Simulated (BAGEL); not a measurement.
**One shape, several levels: C2H6MgO (MgMe(OMe))**

Aim: a comparison of 4 runs (HF/6-31G*, B3LYP/6-31G*, PBE0/6-31G*, RI-MP2/6-31G*) of C2H6MgO (MgMe(OMe)). 

The calculation is run with BAGEL 1.2.2.

**1. Starting point**

C2H6MgO: 10 atoms, total charge 0, spin state singlet. As SMILES, `C[O][Mg][CH3]`. The shape comes from GFN2-xTB, which is rough for such elements, and wasn't checked as a minimum.

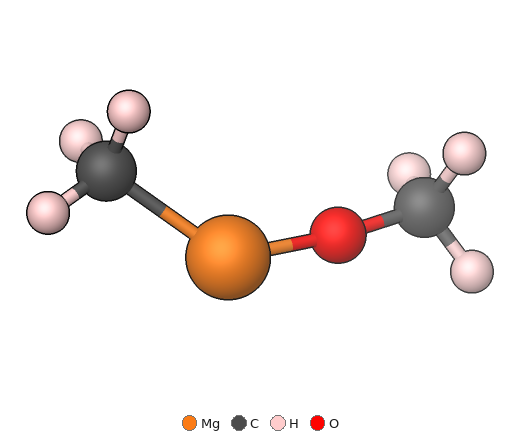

Viewed from a chosen angle; magnesium orange, carbon dark grey, hydrogen pink, oxygen red.

**2. A single-point energy at HF/6-31G(d) (density fitting with qzvpp-jkfit, spherical functions) (run 1)**

File input.json:

```json
{ "bagel" : [

{
  "title" : "molecule",
  "basis" : "6-31gs.json",
  "df_basis" : "qzvpp-jkfit",
  "angstrom" : true,
  "geometry" : [
    { "atom" : "Mg", "xyz" : [       0.178220,      -1.105610,       0.281940 ] },
    { "atom" : "C", "xyz" : [       0.048170,      -0.715380,       2.310180 ] },
    { "atom" : "H", "xyz" : [      -0.912570,      -0.251260,       2.500760 ] },
    { "atom" : "H", "xyz" : [       0.839480,      -0.022030,       2.571430 ] },
    { "atom" : "H", "xyz" : [       0.142470,      -1.619750,       2.898580 ] },
    { "atom" : "O", "xyz" : [       0.055730,      -0.129880,      -1.103860 ] },
    { "atom" : "C", "xyz" : [      -0.063190,       0.773250,      -2.145650 ] },
    { "atom" : "H", "xyz" : [      -1.003320,       1.335700,      -2.068860 ] },
    { "atom" : "H", "xyz" : [      -0.053530,       0.245130,      -3.108910 ] },
    { "atom" : "H", "xyz" : [       0.768530,       1.489820,      -2.135600 ] }
  ]
},

{
  "title" : "hf"
},

{
  "title" : "print",
  "file" : "orbitals.molden",
  "orbitals" : true
}

]}
```

The basis set 6-31G* is read from a file made from the Basis Set Exchange's data (not shown).

Launch:

```console
$ BAGEL_NUM_THREADS=1 BAGEL input.json > input.out
```

Log:

```text
* using 1 threads per process

  ===============================================================
  ===============================================================

  *** Geometry ***

  { "atom" : "Mg", "xyz" : [      0.336787,     -2.089300,      0.532789 ] },
  { "atom" : "C", "xyz" : [      0.091028,     -1.351872,      4.365608 ] },
  { "atom" : "H", "xyz" : [     -1.724507,     -0.474813,      4.725752 ] },
  { "atom" : "H", "xyz" : [      1.586387,     -0.041631,      4.859298 ] },
  { "atom" : "H", "xyz" : [      0.269229,     -3.060884,      5.477522 ] },
  { "atom" : "O", "xyz" : [      0.105314,     -0.245438,     -2.085993 ] },
  { "atom" : "C", "xyz" : [     -0.119412,      1.461231,     -4.054691 ] },
  { "atom" : "H", "xyz" : [     -1.896000,      2.524107,     -3.909579 ] },
  { "atom" : "H", "xyz" : [     -0.101157,      0.463229,     -5.874988 ] },
  { "atom" : "H", "xyz" : [      1.452311,      2.815352,     -4.035699 ] },

  Number of auxiliary basis functions:      447

  Since a DF basis is specified, we compute 2- and 3-index integrals:
    o Being stored without compression. Storage requirement is 0.019 GB

  Number of basis functions:       72
  Number of electrons      :       38

    * METHOD: MOLECULE                             0.33

  *** RHF ***

  === Nuclear Repulsion ===
   136.2296975309

      * DIIS with orbital gradients will be used.

  === RHF iteration (6-31gs.json) ===
      0       -353.45791620          0.02326596           0.04
      1       -353.58873678          0.01640791           0.04
      2       -353.67687960          0.00176673           0.04
      3       -353.67837658          0.00063731           0.04
      4       -353.67855736          0.00009542           0.04
      5       -353.67856619          0.00002453           0.04
      6       -353.67856692          0.00000808           0.04
      7       -353.67856699          0.00000340           0.04
      8       -353.67856700          0.00000093           0.04
      9       -353.67856700          0.00000032           0.04
     10       -353.67856700          0.00000011           0.04
     11       -353.67856700          0.00000003           0.04
     12       -353.67856700          0.00000001           0.04
     13       -353.67856700          0.00000000           0.04
    * SCF iteration converged.

    * Permanent dipole moment:
           (   -0.196392,     1.090706,     0.317898) a.u.

    * METHOD: HF                                   0.69

    * METHOD: PRINT                                0.01

  ===============================================================
```

Wall time 1.3 s (1 thread of Intel Xeon Platinum 8375C at 2.90GHz (Ice Lake), shared host); peak memory 0.092 GiB.

**3. The energy at B3LYP/6-31G(d) (density fitting with qzvpp-jkfit, spherical functions) (run 2)**

File calc.json:

```json
{ "bagel" : [

{
  "title" : "molecule",
  "basis" : "6-31gs.json",
  "df_basis" : "qzvpp-jkfit",
  "angstrom" : true,
  "geometry" : [
    { "atom" : "Mg", "xyz" : [       0.178220,      -1.105610,       0.281940 ] },
    { "atom" : "C", "xyz" : [       0.048170,      -0.715380,       2.310180 ] },
    { "atom" : "H", "xyz" : [      -0.912570,      -0.251260,       2.500760 ] },
    { "atom" : "H", "xyz" : [       0.839480,      -0.022030,       2.571430 ] },
    { "atom" : "H", "xyz" : [       0.142470,      -1.619750,       2.898580 ] },
    { "atom" : "O", "xyz" : [       0.055730,      -0.129880,      -1.103860 ] },
    { "atom" : "C", "xyz" : [      -0.063190,       0.773250,      -2.145650 ] },
    { "atom" : "H", "xyz" : [      -1.003320,       1.335700,      -2.068860 ] },
    { "atom" : "H", "xyz" : [      -0.053530,       0.245130,      -3.108910 ] },
    { "atom" : "H", "xyz" : [       0.768530,       1.489820,      -2.135600 ] }
  ]
},

{
  "title" : "ks",
  "xc_func" : "b3lyp"
},

{
  "title" : "print",
  "file" : "orbitals.molden",
  "orbitals" : true
}

]}
```

The basis set 6-31G* is read from a file made from the Basis Set Exchange's data (not shown).

Launch:

```console
$ BAGEL_NUM_THREADS=1 BAGEL calc.json > calc.out
```

Log:

```text
* using 1 threads per process

  ===============================================================
  ===============================================================

  *** Geometry ***

  { "atom" : "Mg", "xyz" : [      0.336787,     -2.089300,      0.532789 ] },
  { "atom" : "C", "xyz" : [      0.091028,     -1.351872,      4.365608 ] },
  { "atom" : "H", "xyz" : [     -1.724507,     -0.474813,      4.725752 ] },
  { "atom" : "H", "xyz" : [      1.586387,     -0.041631,      4.859298 ] },
  { "atom" : "H", "xyz" : [      0.269229,     -3.060884,      5.477522 ] },
  { "atom" : "O", "xyz" : [      0.105314,     -0.245438,     -2.085993 ] },
  { "atom" : "C", "xyz" : [     -0.119412,      1.461231,     -4.054691 ] },
  { "atom" : "H", "xyz" : [     -1.896000,      2.524107,     -3.909579 ] },
  { "atom" : "H", "xyz" : [     -0.101157,      0.463229,     -5.874988 ] },
  { "atom" : "H", "xyz" : [      1.452311,      2.815352,     -4.035699 ] },

  Number of auxiliary basis functions:      447

  Since a DF basis is specified, we compute 2- and 3-index integrals:
    o Being stored without compression. Storage requirement is 0.019 GB

  Number of basis functions:       72
  Number of electrons      :       38

    * METHOD: MOLECULE                             0.20

  *** Kohn-Sham DFT ***

    * Removing 17697 points whose weight is below 1.00e-10
    * Grid points: 131363

  === Nuclear Repulsion ===
   136.2296975309

       - DIIS with orbital gradients will be used.

  === KS iteration (b3lyp / 6-31gs.json) ===
      0       -308.90307082          0.17660430           0.42
      1       -276.12276763          0.16682588           0.46
      2       -246.94970777          0.23425263           0.40
      3       -330.72979104          0.10135961           0.41
      4       -327.97674111          0.22822361           0.41
      5       -343.95654124          0.12652072           0.42
[... 13 lines of this table left out ...]
     19       -355.13217581          0.00000001           0.38
     20       -355.13217581          0.00000001           0.38
    * SCF iteration converged.

    * Permanent dipole moment:
           (   -0.148445,     0.841329,     0.141513) a.u.

    * METHOD: KS                                   9.28

    * METHOD: PRINT                                0.01

  ===============================================================
```

Wall time 9.9 s (1 thread of Intel Xeon Platinum 8375C at 2.90GHz (Ice Lake), shared host); peak memory 0.44 GiB.

Run 3 isn't shown in full; the table further down has it.

**4. The energy at RI-MP2/6-31G(d) (density fitting with qzvpp-jkfit, spherical functions) (run 4)**

File job.json:

```json
{ "bagel": [

{
  "title": "molecule",
  "basis": "6-31gs.json",
  "df_basis": "qzvpp-jkfit",
  "angstrom": true,
  "geometry": [
    { "atom": "Mg", "xyz": [       0.178220,      -1.105610,       0.281940 ] },
    { "atom": "C", "xyz": [       0.048170,      -0.715380,       2.310180 ] },
    { "atom": "H", "xyz": [      -0.912570,      -0.251260,       2.500760 ] },
    { "atom": "H", "xyz": [       0.839480,      -0.022030,       2.571430 ] },
    { "atom": "H", "xyz": [       0.142470,      -1.619750,       2.898580 ] },
    { "atom": "O", "xyz": [       0.055730,      -0.129880,      -1.103860 ] },
    { "atom": "C", "xyz": [      -0.063190,       0.773250,      -2.145650 ] },
    { "atom": "H", "xyz": [      -1.003320,       1.335700,      -2.068860 ] },
    { "atom": "H", "xyz": [      -0.053530,       0.245130,      -3.108910 ] },
    { "atom": "H", "xyz": [       0.768530,       1.489820,      -2.135600 ] }
  ]
},

{
  "title": "hf"
},

{
  "title": "mp2",
  "ncore": 4
}

]}
```

The basis set 6-31G* is read from a file made from the Basis Set Exchange's data (not shown).

Launch:

```console
$ BAGEL_NUM_THREADS=1 BAGEL job.json > job.out
```

Log:

```text
* using 1 threads per process

  ===============================================================
  ===============================================================

  *** Geometry ***

  { "atom" : "Mg", "xyz" : [      0.336787,     -2.089300,      0.532789 ] },
  { "atom" : "C", "xyz" : [      0.091028,     -1.351872,      4.365608 ] },
  { "atom" : "H", "xyz" : [     -1.724507,     -0.474813,      4.725752 ] },
[... 6 lines of this table left out ...]
  { "atom" : "H", "xyz" : [      1.452311,      2.815352,     -4.035699 ] },

  Number of auxiliary basis functions:      447

  Since a DF basis is specified, we compute 2- and 3-index integrals:
    o Being stored without compression. Storage requirement is 0.019 GB

  Number of basis functions:       72
  Number of electrons      :       38

    * METHOD: MOLECULE                             0.23

  *** RHF ***

  === Nuclear Repulsion ===
   136.2296975309

      * DIIS with orbital gradients will be used.

  === RHF iteration (6-31gs.json) ===
      0       -353.45791620          0.02326596           0.04
      1       -353.58873678          0.01640791           0.04
      2       -353.67687960          0.00176673           0.04
[... 10 lines of this table left out ...]
     13       -353.67856700          0.00000000           0.04
    * SCF iteration converged.

    * Permanent dipole moment:
           (   -0.196392,     1.090706,     0.317898) a.u.

    * METHOD: HF                                   0.70

  *** RHF ***

  === Nuclear Repulsion ===
   136.2296975309

      * DIIS with orbital gradients will be used.

  === RHF iteration (6-31gs.json) ===
      0       -353.67856700          0.00000000           0.04
    * SCF iteration converged.

    * Permanent dipole moment:
           (   -0.196392,     1.090706,     0.317898) a.u.

  === DF-MP2 calculation ===

    * freezing 4 orbitals
    * 3-index integral transformation done
    * assembly done

      MP2 correlation energy:   -0.4741423327      0.04

      MP2 total energy:       -354.1527093336

    * METHOD: MP2                                  0.15

  ===============================================================
```

Wall time 1.4 s (1 thread of Intel Xeon Platinum 8375C at 2.90GHz (Ice Lake), shared host); peak memory 0.094 GiB.

**5. All runs side by side**

```tsv
run	level	frozen core orbitals	energy (Eh)	dipole moment (D)	HOMO energy (eV)	LUMO energy (eV)	wall time
1	HF/6-31G* (density fitting with qzvpp-jkfit, spherical functions)	–	-353.678567	2.93	-9.37	0.81	1.3 s
2	B3LYP/6-31G* (density fitting with qzvpp-jkfit, spherical functions)	–	-355.132176	2.20	-6.32	-1.52	9.9 s
3	PBE0/6-31G* (density fitting with qzvpp-jkfit, spherical functions)	–	-354.815438	2.34	-6.55	-1.26	9.9 s
4	RI-MP2/6-31G* (density fitting with qzvpp-jkfit, spherical functions)	4	-354.152709	–	–	–	1.4 s
```

**6. Results**

| quantity | value |
| --- | --- |
| run 4: total energy | -354.15271 Eh |
| run 4: correlation energy (4 core orbitals frozen) | -474.1 mEh |

**Reading.** Among the runs that give it from their own density at one geometry, the dipole moment runs from 2.20 D (B3LYP/6-31G*) to 2.93 D (HF/6-31G*). Among the runs that give it from their own density at one geometry, the HOMO–LUMO gap runs from 4.80 eV (B3LYP/6-31G*) to 10.18 eV (HF/6-31G*). Exact exchange widens orbital gaps. Totals of different functionals can't be ranked against each other. All runs together took 22 s, the longest 9.9 s.
